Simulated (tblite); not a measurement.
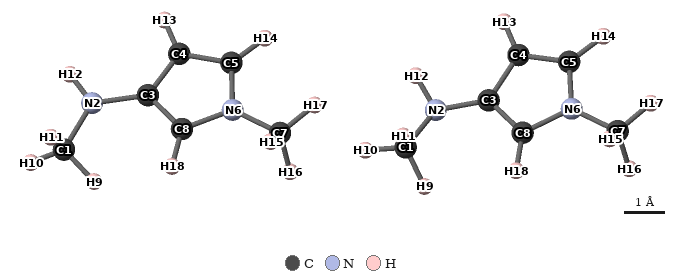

Two geometries of C₆H₁₀N₂, drawn at one scale. One is the start of a relaxation, the other its converged end. The picture is a ball-and-stick view, seen at a tilt.

All numbers below come from GFN2-xTB geometry optimisation, gas phase in tblite 0.8.0. 

> Which geometry has the lower energy?

The right one is the relaxed one. Over 66 geometry steps the energy falls by 46.8 kJ/mol. H10 moves most after the best rigid fit: 0.43 Å. By element the largest moves are H 0.43 Å, N 0.31 Å, C 0.16 Å. Near-neighbour distances that change, for instance: N2–H12 1.054 → 1.012 Å, C3–C4 1.375 → 1.414 Å, N2–C3 1.430 → 1.394 Å, C7–H17 1.121 → 1.089 Å. Among the angles between lasting bonds that change: N2–C1–H11 104.7° → 113.5°, C3–N2–H12 119.6° → 111.4°, C1–N2–H12 118.5° → 112.9°. The run took 0.39 s on 1 thread of Arm Neoverse V1 (shared host).
